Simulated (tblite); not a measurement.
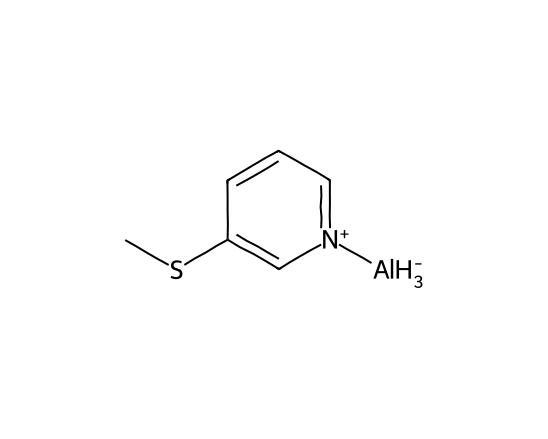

Figure made from data computed with tblite.

Skeletal drawing of a molecule.

### Give its SMILES.

CSc1ccc[n+]([AlH3-])c1

### What is the molecular formula?

C6H10AlNS.

Time and hardware: the GFN2-xTB harmonic vibrations run behind this (19 atoms in its input) took 1.5 s (wall time) on one thread of Arm Neoverse N1, with a peak memory of 0.18 GiB. The host was shared with other jobs.
